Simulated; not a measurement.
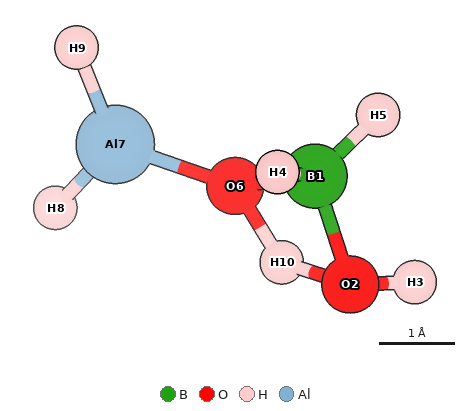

Figure 1. The starting structure (ball-and-stick view, seen at a tilt; atoms are numbered from 1 in the order of the input). Sticks mark near contacts. Bond lengths as drawn: Al–H 1.58 Å, Al–O 1.73 Å, B–H 1.20 to 1.21 Å, B–O 1.56 Å and H–O 0.97 to 1.25 Å.

**Run report: AlBH$_{6}$O$_{2}$, molecular dynamics (part 1 of 5)**

System: AlBH$_{6}$O$_{2}$.
Method: RKS PBE0/6-31G*.

It belongs to a series of runs on one base structure; here: dynamics from the highest image of the converged band. Figures and captions count atoms from 1; the log counts them from 0 in places.

**The program's output**
```
Engine: dft, aarch64-unknown-linux-gnu
Functional definition: PBE0
  parameter a = 0.25
  parameter kappa = 0.804
  parameter beta = 0.06672455060314922
  exchange = (1 - a)*pbe_x(kappa = kappa, mu = beta*pi^2/3) + a*exact_x
  correlation = pbe_c(beta = beta)
812 factors; integrals over basis functions are off by at most 5.3e-4 eV
mean field evaluation 1: about -11451.6577 eV, gradient 5.4e1 eV
mean field evaluation 2: about -11442.3729 eV, gradient 8.8e1 eV
mean field evaluation 4: about -11456.7327 eV, gradient 5.8e0 eV
mean field evaluation 8: about -11456.8126 eV, gradient 5.6e-2 eV
mean field -11456.81264707 eV, -421.0300990732 hartree, gradient 7.1e-6 eV, S^2 0.000000; 0 other end points of the search recorded, 0 dependent functions left out
the calculation of the forces begins
reference -11456.81267977 eV, -421.0301002748 hartree; 20, 20 occupied and 56, 56 virtual orbitals, 812 factors
md step     0: t =     0.00 fs  T =   100.0 K  F+E_penalty+E_count = -11456.81264707 eV  E_kin = 0.103408 eV  conserved = -11456.70923907 eV  (24 SCF iters)
these checks for a lower state are left out or cut short: starts, cluster_reference, orbital_swaps, neighbouring_geometries, increment
812 factors; integrals over basis functions are off by at most 5.4e-4 eV
mean field evaluation 16: about -11456.7868 eV, gradient 4.7e-1 eV
mean field -11456.81176954 eV, -421.0300668245 hartree, gradient 1.1e-5 eV, S^2 0.000000; 0 other end points of the search recorded, 0 dependent functions left out
the calculation of the forces begins
reference -11456.81180223 eV, -421.0300680259 hartree; 20, 20 occupied and 56, 56 virtual orbitals, 812 factors
md step     1: t =     0.50 fs  T =    99.2 K  F+E_penalty+E_count = -11456.81176954 eV  E_kin = 0.102537 eV  conserved = -11456.70923287 eV  (23 SCF iters)
[... from here on the SCF iterations and repeated set-up lines of each step are left out, up to the last step ...]
md step     2: t =     1.00 fs  T =    96.7 K  F+E_penalty+E_count = -11456.80921759 eV  E_kin = 0.100003 eV  conserved = -11456.70921456 eV  (23 SCF iters)
md step     3: t =     1.50 fs  T =    92.9 K  F+E_penalty+E_count = -11456.80528166 eV  E_kin = 0.096094 eV  conserved = -11456.70918748 eV  (23 SCF iters)
md step     4: t =     2.00 fs  T =    88.2 K  F+E_penalty+E_count = -11456.80039186 eV  E_kin = 0.091236 eV  conserved = -11456.70915604 eV  (23 SCF iters)
md step     5: t =     2.50 fs  T =    83.1 K  F+E_penalty+E_count = -11456.79505053 eV  E_kin = 0.085926 eV  conserved = -11456.70912416 eV  (22 SCF iters)
md step     6: t =     3.00 fs  T =    78.0 K  F+E_penalty+E_count = -11456.78976778 eV  E_kin = 0.080673 eV  conserved = -11456.70909501 eV  (22 SCF iters)
md step     7: t =     3.50 fs  T =    73.4 K  F+E_penalty+E_count = -11456.78501109 eV  E_kin = 0.075941 eV  conserved = -11456.70907033 eV  (22 SCF iters)
md step     8: t =     4.00 fs  T =    69.7 K  F+E_penalty+E_count = -11456.78117722 eV  E_kin = 0.072127 eV  conserved = -11456.70905063 eV  (22 SCF iters)
md step     9: t =     4.50 fs  T =    67.3 K  F+E_penalty+E_count = -11456.77858457 eV  E_kin = 0.069549 eV  conserved = -11456.70903537 eV  (22 SCF iters)
md step    10: t =     5.00 fs  T =    66.2 K  F+E_penalty+E_count = -11456.77748140 eV  E_kin = 0.068458 eV  conserved = -11456.70902364 eV  (23 SCF iters)
md step    11: t =     5.50 fs  T =    66.8 K  F+E_penalty+E_count = -11456.77806130 eV  E_kin = 0.069047 eV  conserved = -11456.70901456 eV  (23 SCF iters)
md step    12: t =     6.00 fs  T =    69.1 K  F+E_penalty+E_count = -11456.78047970 eV  E_kin = 0.071473 eV  conserved = -11456.70900683 eV  (26 SCF iters)
md step    13: t =     6.50 fs  T =    73.4 K  F+E_penalty+E_count = -11456.78487074 eV  E_kin = 0.075871 eV  conserved = -11456.70899988 eV  (26 SCF iters)
md step    14: t =     7.00 fs  T =    79.7 K  F+E_penalty+E_count = -11456.79136028 eV  E_kin = 0.082367 eV  conserved = -11456.70899329 eV  (26 SCF iters)
md step    15: t =     7.50 fs  T =    88.1 K  F+E_penalty+E_count = -11456.80007572 eV  E_kin = 0.091089 eV  conserved = -11456.70898699 eV  (26 SCF iters)
md step    16: t =     8.00 fs  T =    98.8 K  F+E_penalty+E_count = -11456.81114715 eV  E_kin = 0.102165 eV  conserved = -11456.70898241 eV  (26 SCF iters)
md step    17: t =     8.50 fs  T =   111.9 K  F+E_penalty+E_count = -11456.82468892 eV  E_kin = 0.115706 eV  conserved = -11456.70898295 eV  (26 SCF iters)
md step    18: t =     9.00 fs  T =   127.4 K  F+E_penalty+E_count = -11456.84075296 eV  E_kin = 0.131759 eV  conserved = -11456.70899406 eV  (26 SCF iters)
md step    19: t =     9.50 fs  T =   145.3 K  F+E_penalty+E_count = -11456.85925178 eV  E_kin = 0.150229 eV  conserved = -11456.70902233 eV  (25 SCF iters)
md step    20: t =    10.00 fs  T =   165.2 K  F+E_penalty+E_count = -11456.87986475 eV  E_kin = 0.170791 eV  conserved = -11456.70907390 eV  (26 SCF iters)
md step    21: t =    10.50 fs  T =   186.5 K  F+E_penalty+E_count = -11456.90195835 eV  E_kin = 0.192808 eV  conserved = -11456.70915014 eV  (26 SCF iters)
md step    22: t =    11.00 fs  T =   208.2 K  F+E_penalty+E_count = -11456.92457462 eV  E_kin = 0.215331 eV  conserved = -11456.70924359 eV  (26 SCF iters)
md step    23: t =    11.50 fs  T =   229.4 K  F+E_penalty+E_count = -11456.94654674 eV  E_kin = 0.237211 eV  conserved = -11456.70933534 eV  (26 SCF iters)
md step    24: t =    12.00 fs  T =   248.9 K  F+E_penalty+E_count = -11456.96677839 eV  E_kin = 0.257381 eV  conserved = -11456.70939696 eV  (26 SCF iters)
md step    25: t =    12.50 fs  T =   266.2 K  F+E_penalty+E_count = -11456.98464885 eV  E_kin = 0.275248 eV  conserved = -11456.70940109 eV  (26 SCF iters)
md step    26: t =    13.00 fs  T =   281.4 K  F+E_penalty+E_count = -11457.00037715 eV  E_kin = 0.291036 eV  conserved = -11456.70934102 eV  (26 SCF iters)
md step    27: t =    13.50 fs  T =   295.7 K  F+E_penalty+E_count = -11457.01506898 eV  E_kin = 0.305822 eV  conserved = -11456.70924729 eV  (26 SCF iters)
md step    28: t =    14.00 fs  T =   310.5 K  F+E_penalty+E_count = -11457.03023036 eV  E_kin = 0.321049 eV  conserved = -11456.70918114 eV  (26 SCF iters)
md step    29: t =    14.50 fs  T =   326.5 K  F+E_penalty+E_count = -11457.04686392 eV  E_kin = 0.337665 eV  conserved = -11456.70919917 eV  (26 SCF iters)
md step    30: t =    15.00 fs  T =   343.7 K  F+E_penalty+E_count = -11457.06467608 eV  E_kin = 0.355367 eV  conserved = -11456.70930877 eV  (29 SCF iters)
md step    31: t =    15.50 fs  T =   360.3 K  F+E_penalty+E_count = -11457.08201175 eV  E_kin = 0.372554 eV  conserved = -11456.70945733 eV  (26 SCF iters)
md step    32: t =    16.00 fs  T =   374.3 K  F+E_penalty+E_count = -11457.09665838 eV  E_kin = 0.387092 eV  conserved = -11456.70956645 eV  (26 SCF iters)
md step    33: t =    16.50 fs  T =   384.3 K  F+E_penalty+E_count = -11457.10702185 eV  E_kin = 0.397440 eV  conserved = -11456.70958176 eV  (26 SCF iters)
md step    34: t =    17.00 fs  T =   390.2 K  F+E_penalty+E_count = -11457.11295563 eV  E_kin = 0.403459 eV  conserved = -11456.70949704 eV  (26 SCF iters)
md step    35: t =    17.50 fs  T =   393.1 K  F+E_penalty+E_count = -11457.11585701 eV  E_kin = 0.406508 eV  conserved = -11456.70934943 eV  (27 SCF iters)
md step    36: t =    18.00 fs  T =   395.4 K  F+E_penalty+E_count = -11457.11810663 eV  E_kin = 0.408912 eV  conserved = -11456.70919463 eV  (26 SCF iters)
md step    37: t =    18.50 fs  T =   399.5 K  F+E_penalty+E_count = -11457.12219655 eV  E_kin = 0.413110 eV  conserved = -11456.70908642 eV  (26 SCF iters)
md step    38: t =    19.00 fs  T =   406.9 K  F+E_penalty+E_count = -11457.12987628 eV  E_kin = 0.420813 eV  conserved = -11456.70906319 eV  (25 SCF iters)
md step    39: t =    19.50 fs  T =   418.1 K  F+E_penalty+E_count = -11457.14153796 eV  E_kin = 0.432397 eV  conserved = -11456.70914072 eV  (25 SCF iters)
md step    40: t =    20.00 fs  T =   431.9 K  F+E_penalty+E_count = -11457.15597085 eV  E_kin = 0.446664 eV  conserved = -11456.70930666 eV  (25 SCF iters)
md step    41: t =    20.50 fs  T =   445.9 K  F+E_penalty+E_count = -11457.17058105 eV  E_kin = 0.461066 eV  conserved = -11456.70951512 eV  (25 SCF iters)
md step    42: t =    21.00 fs  T =   456.9 K  F+E_penalty+E_count = -11457.18214364 eV  E_kin = 0.472455 eV  conserved = -11456.70968858 eV  (25 SCF iters)
md step    43: t =    21.50 fs  T =   462.5 K  F+E_penalty+E_count = -11457.18802601 eV  E_kin = 0.478287 eV  conserved = -11456.70973937 eV  (25 SCF iters)
md step    44: t =    22.00 fs  T =   462.2 K  F+E_penalty+E_count = -11457.18752064 eV  E_kin = 0.477903 eV  conserved = -11456.70961730 eV  (25 SCF iters)
md step    45: t =    22.50 fs  T =   457.6 K  F+E_penalty+E_count = -11457.18255263 eV  E_kin = 0.473188 eV  conserved = -11456.70936453 eV  (25 SCF iters)
md step    46: t =    23.00 fs  T =   452.4 K  F+E_penalty+E_count = -11457.17697933 eV  E_kin = 0.467857 eV  conserved = -11456.70912203 eV  (25 SCF iters)
md step    47: t =    23.50 fs  T =   450.1 K  F+E_penalty+E_count = -11457.17445187 eV  E_kin = 0.465405 eV  conserved = -11456.70904697 eV  (25 SCF iters)
md step    48: t =    24.00 fs  T =   451.5 K  F+E_penalty+E_count = -11457.17609974 eV  E_kin = 0.466912 eV  conserved = -11456.70918739 eV  (25 SCF iters)
md step    49: t =    24.50 fs  T =   454.9 K  F+E_penalty+E_count = -11457.17983188 eV  E_kin = 0.470392 eV  conserved = -11456.70944009 eV  (25 SCF iters)
md step    50: t =    25.00 fs  T =   456.6 K  F+E_penalty+E_count = -11457.18184853 eV  E_kin = 0.472210 eV  conserved = -11456.70963861 eV  (25 SCF iters)
md step    51: t =    25.50 fs  T =   454.0 K  F+E_penalty+E_count = -11457.17911878 eV  E_kin = 0.469443 eV  conserved = -11456.70967551 eV  (26 SCF iters)
md step    52: t =    26.00 fs  T =   446.3 K  F+E_penalty+E_count = -11457.17104101 eV  E_kin = 0.461490 eV  conserved = -11456.70955067 eV  (26 SCF iters)
md step    53: t =    26.50 fs  T =   435.3 K  F+E_penalty+E_count = -11457.15951226 eV  E_kin = 0.450174 eV  conserved = -11456.70933870 eV  (26 SCF iters)
md step    54: t =    27.00 fs  T =   424.2 K  F+E_penalty+E_count = -11457.14782543 eV  E_kin = 0.438694 eV  conserved = -11456.70913152 eV  (26 SCF iters)
md step    55: t =    27.50 fs  T =   416.0 K  F+E_penalty+E_count = -11457.13923070 eV  E_kin = 0.430228 eV  conserved = -11456.70900238 eV  (26 SCF iters)
md step    56: t =    28.00 fs  T =   412.7 K  F+E_penalty+E_count = -11457.13576009 eV  E_kin = 0.426769 eV  conserved = -11456.70899129 eV  (23 SCF iters)
md step    57: t =    28.50 fs  T =   414.4 K  F+E_penalty+E_count = -11457.13757560 eV  E_kin = 0.428474 eV  conserved = -11456.70910198 eV  (23 SCF iters)
md step    58: t =    29.00 fs  T =   419.3 K  F+E_penalty+E_count = -11457.14291406 eV  E_kin = 0.433613 eV  conserved = -11456.70930076 eV  (29 SCF iters)
md step    59: t =    29.50 fs  T =   424.7 K  F+E_penalty+E_count = -11457.14865248 eV  E_kin = 0.439136 eV  conserved = -11456.70951623 eV  (24 SCF iters)
md step    60: t =    30.00 fs  T =   427.2 K  F+E_penalty+E_count = -11457.15146060 eV  E_kin = 0.441807 eV  conserved = -11456.70965352 eV  (29 SCF iters)
md step    61: t =    30.50 fs  T =   425.2 K  F+E_penalty+E_count = -11457.14928033 eV  E_kin = 0.439647 eV  conserved = -11456.70963357 eV  (29 SCF iters)
md step    62: t =    31.00 fs  T =   418.8 K  F+E_penalty+E_count = -11457.14249496 eV  E_kin = 0.433042 eV  conserved = -11456.70945270 eV  (29 SCF iters)
md step    63: t =    31.50 fs  T =   410.7 K  F+E_penalty+E_count = -11457.13391334 eV  E_kin = 0.424699 eV  conserved = -11456.70921472 eV  (29 SCF iters)
md step    64: t =    32.00 fs  T =   404.3 K  F+E_penalty+E_count = -11457.12715317 eV  E_kin = 0.418072 eV  conserved = -11456.70908067 eV  (29 SCF iters)
md step    65: t =    32.50 fs  T =   401.4 K  F+E_penalty+E_count = -11457.12423454 eV  E_kin = 0.415089 eV  conserved = -11456.70914573 eV  (23 SCF iters)
md step    66: t =    33.00 fs  T =   401.1 K  F+E_penalty+E_count = -11457.12417379 eV  E_kin = 0.414816 eV  conserved = -11456.70935775 eV  (29 SCF iters)
md step    67: t =    33.50 fs  T =   400.5 K  F+E_penalty+E_count = -11457.12374149 eV  E_kin = 0.414176 eV  conserved = -11456.70956518 eV  (29 SCF iters)
md step    68: t =    34.00 fs  T =   396.6 K  F+E_penalty+E_count = -11457.11971032 eV  E_kin = 0.410071 eV  conserved = -11456.70963903 eV  (29 SCF iters)
md step    69: t =    34.50 fs  T =   388.1 K  F+E_penalty+E_count = -11457.11083414 eV  E_kin = 0.401287 eV  conserved = -11456.70954757 eV  (29 SCF iters)
md step    70: t =    35.00 fs  T =   376.2 K  F+E_penalty+E_count = -11457.09841047 eV  E_kin = 0.389067 eV  conserved = -11456.70934373 eV  (29 SCF iters)
md step    71: t =    35.50 fs  T =   364.0 K  F+E_penalty+E_count = -11457.08553118 eV  E_kin = 0.376418 eV  conserved = -11456.70911305 eV  (26 SCF iters)
md step    72: t =    36.00 fs  T =   354.7 K  F+E_penalty+E_count = -11457.07576885 eV  E_kin = 0.366836 eV  conserved = -11456.70893246 eV  (22 SCF iters)
md step    73: t =    36.50 fs  T =   351.1 K  F+E_penalty+E_count = -11457.07194782 eV  E_kin = 0.363095 eV  conserved = -11456.70885279 eV  (22 SCF iters)
md step    74: t =    37.00 fs  T =   354.3 K  F+E_penalty+E_count = -11457.07531474 eV  E_kin = 0.366420 eV  conserved = -11456.70889425 eV  (23 SCF iters)
md step    75: t =    37.50 fs  T =   363.8 K  F+E_penalty+E_count = -11457.08521332 eV  E_kin = 0.376170 eV  conserved = -11456.70904343 eV  (22 SCF iters)
md step    76: t =    38.00 fs  T =   377.2 K  F+E_penalty+E_count = -11457.09931599 eV  E_kin = 0.390066 eV  conserved = -11456.70925042 eV  (22 SCF iters)
md step    77: t =    38.50 fs  T =   391.7 K  F+E_penalty+E_count = -11457.11443906 eV  E_kin = 0.405005 eV  conserved = -11456.70943398 eV  (26 SCF iters)
md step    78: t =    39.00 fs  T =   404.5 K  F+E_penalty+E_count = -11457.12782676 eV  E_kin = 0.418320 eV  conserved = -11456.70950688 eV  (25 SCF iters)
md step    79: t =    39.50 fs  T =   414.9 K  F+E_penalty+E_count = -11457.13847321 eV  E_kin = 0.429047 eV  conserved = -11456.70942591 eV  (26 SCF iters)
md step    80: t =    40.00 fs  T =   424.0 K  F+E_penalty+E_count = -11457.14771321 eV  E_kin = 0.438472 eV  conserved = -11456.70924141 eV  (26 SCF iters)
md step    81: t =    40.50 fs  T =   434.5 K  F+E_penalty+E_count = -11457.15838921 eV  E_kin = 0.449299 eV  conserved = -11456.70909025 eV  (23 SCF iters)
md step    82: t =    41.00 fs  T =   448.4 K  F+E_penalty+E_count = -11457.17277113 eV  E_kin = 0.463666 eV  conserved = -11456.70910480 eV  (23 SCF iters)
md step    83: t =    41.50 fs  T =   465.4 K  F+E_penalty+E_count = -11457.19060018 eV  E_kin = 0.481298 eV  conserved = -11456.70930225 eV  (23 SCF iters)
md step    84: t =    42.00 fs  T =   482.8 K  F+E_penalty+E_count = -11457.20883622 eV  E_kin = 0.499266 eV  conserved = -11456.70957042 eV  (26 SCF iters)
md step    85: t =    42.50 fs  T =   496.6 K  F+E_penalty+E_count = -11457.22331796 eV  E_kin = 0.513555 eV  conserved = -11456.70976317 eV  (26 SCF iters)
md step    86: t =    43.00 fs  T =   504.0 K  F+E_penalty+E_count = -11457.23097458 eV  E_kin = 0.521173 eV  conserved = -11456.70980176 eV  (26 SCF iters)
md step    87: t =    43.50 fs  T =   504.2 K  F+E_penalty+E_count = -11457.23107983 eV  E_kin = 0.521380 eV  conserved = -11456.70969996 eV  (26 SCF iters)
md step    88: t =    44.00 fs  T =   498.6 K  F+E_penalty+E_count = -11457.22511393 eV  E_kin = 0.515589 eV  conserved = -11456.70952488 eV  (26 SCF iters)
md step    89: t =    44.50 fs  T =   489.7 K  F+E_penalty+E_count = -11457.21575800 eV  E_kin = 0.506407 eV  conserved = -11456.70935108 eV  (26 SCF iters)
md step    90: t =    45.00 fs  T =   480.1 K  F+E_penalty+E_count = -11457.20571895 eV  E_kin = 0.496483 eV  conserved = -11456.70923552 eV  (26 SCF iters)
md step    91: t =    45.50 fs  T =   471.5 K  F+E_penalty+E_count = -11457.19680200 eV  E_kin = 0.487592 eV  conserved = -11456.70921003 eV  (23 SCF iters)
md step    92: t =    46.00 fs  T =   464.3 K  F+E_penalty+E_count = -11457.18938620 eV  E_kin = 0.480107 eV  conserved = -11456.70927874 eV  (26 SCF iters)
md step    93: t =    46.50 fs  T =   457.4 K  F+E_penalty+E_count = -11457.18237237 eV  E_kin = 0.472960 eV  conserved = -11456.70941232 eV  (26 SCF iters)
md step    94: t =    47.00 fs  T =   448.8 K  F+E_penalty+E_count = -11457.17367329 eV  E_kin = 0.464126 eV  conserved = -11456.70954742 eV  (26 SCF iters)
md step    95: t =    47.50 fs  T =   436.7 K  F+E_penalty+E_count = -11457.16122810 eV  E_kin = 0.451626 eV  conserved = -11456.70960219 eV  (26 SCF iters)
md step    96: t =    48.00 fs  T =   420.4 K  F+E_penalty+E_count = -11457.14426299 eV  E_kin = 0.434746 eV  conserved = -11456.70951725 eV  (26 SCF iters)
md step    97: t =    48.50 fs  T =   401.2 K  F+E_penalty+E_count = -11457.12415423 eV  E_kin = 0.414846 eV  conserved = -11456.70930781 eV  (26 SCF iters)
md step    98: t =    49.00 fs  T =   382.0 K  F+E_penalty+E_count = -11457.10413666 eV  E_kin = 0.395056 eV  conserved = -11456.70908020 eV  (26 SCF iters)
md step    99: t =    49.50 fs  T =   366.2 K  F+E_penalty+E_count = -11457.08767851 eV  E_kin = 0.378709 eV  conserved = -11456.70896931 eV  (23 SCF iters)
md step   100: t =    50.00 fs  T =   355.3 K  F+E_penalty+E_count = -11457.07647431 eV  E_kin = 0.367441 eV  conserved = -11456.70903334 eV  (23 SCF iters)
md step   101: t =    50.50 fs  T =   348.5 K  F+E_penalty+E_count = -11457.06958111 eV  E_kin = 0.360373 eV  conserved = -11456.70920853 eV  (29 SCF iters)
md step   102: t =    51.00 fs  T =   343.3 K  F+E_penalty+E_count = -11457.06434490 eV  E_kin = 0.354973 eV  conserved = -11456.70937143 eV  (29 SCF iters)
md step   103: t =    51.50 fs  T =   337.3 K  F+E_penalty+E_count = -11457.05823673 eV  E_kin = 0.348801 eV  conserved = -11456.70943573 eV  (29 SCF iters)
md step   104: t =    52.00 fs  T =   329.6 K  F+E_penalty+E_count = -11457.05019896 eV  E_kin = 0.340809 eV  conserved = -11456.70939018 eV  (29 SCF iters)
md step   105: t =    52.50 fs  T =   320.7 K  F+E_penalty+E_count = -11457.04088245 eV  E_kin = 0.331608 eV  conserved = -11456.70927484 eV  (29 SCF iters)
md step   106: t =    53.00 fs  T =   312.3 K  F+E_penalty+E_count = -11457.03206755 eV  E_kin = 0.322924 eV  conserved = -11456.70914376 eV  (29 SCF iters)
md step   107: t =    53.50 fs  T =   306.3 K  F+E_penalty+E_count = -11457.02581541 eV  E_kin = 0.316770 eV  conserved = -11456.70904519 eV  (29 SCF iters)
md step   108: t =    54.00 fs  T =   304.3 K  F+E_penalty+E_count = -11457.02368494 eV  E_kin = 0.314670 eV  conserved = -11456.70901464 eV  (23 SCF iters)
md step   109: t =    54.50 fs  T =   306.6 K  F+E_penalty+E_count = -11457.02615328 eV  E_kin = 0.317083 eV  conserved = -11456.70907008 eV  (23 SCF iters)
md step   110: t =    55.00 fs  T =   312.5 K  F+E_penalty+E_count = -11457.03233756 eV  E_kin = 0.323134 eV  conserved = -11456.70920324 eV  (23 SCF iters)
md step   111: t =    55.50 fs  T =   319.9 K  F+E_penalty+E_count = -11457.04014558 eV  E_kin = 0.330772 eV  conserved = -11456.70937395 eV  (26 SCF iters)
md step   112: t =    56.00 fs  T =   326.3 K  F+E_penalty+E_count = -11457.04693390 eV  E_kin = 0.337419 eV  conserved = -11456.70951447 eV  (29 SCF iters)
md step   113: t =    56.50 fs  T =   329.8 K  F+E_penalty+E_count = -11457.05057094 eV  E_kin = 0.341016 eV  conserved = -11456.70955495 eV  (29 SCF iters)
md step   114: t =    57.00 fs  T =   329.8 K  F+E_penalty+E_count = -11457.05049107 eV  E_kin = 0.341024 eV  conserved = -11456.70946700 eV  (29 SCF iters)
md step   115: t =    57.50 fs  T =   327.6 K  F+E_penalty+E_count = -11457.04808260 eV  E_kin = 0.338784 eV  conserved = -11456.70929839 eV  (29 SCF iters)
md step   116: t =    58.00 fs  T =   325.7 K  F+E_penalty+E_count = -11457.04592475 eV  E_kin = 0.336767 eV  conserved = -11456.70915772 eV  (29 SCF iters)
md step   117: t =    58.50 fs  T =   325.9 K  F+E_penalty+E_count = -11457.04614706 eV  E_kin = 0.337008 eV  conserved = -11456.70913951 eV  (29 SCF iters)
md step   118: t =    59.00 fs  T =   328.6 K  F+E_penalty+E_count = -11457.04901884 eV  E_kin = 0.339768 eV  conserved = -11456.70925132 eV  (25 SCF iters)
md step   119: t =    59.50 fs  T =   332.1 K  F+E_penalty+E_count = -11457.05282525 eV  E_kin = 0.343410 eV  conserved = -11456.70941500 eV  (29 SCF iters)
```

Time and hardware: the PBE0/6-31G* dynamics run behind this (10 atoms in its input) needed 8.4 min (wall time) on one thread of Arm Neoverse V2, with a peak memory of 0.14 GiB. The command was `dft run input.yaml --threads 1 --pin off --max-ram 2048MiB --backend cpu --events-out ev --progress --plain --runs-dir out`. The host was shared, so the time is rough. The program was a development build.
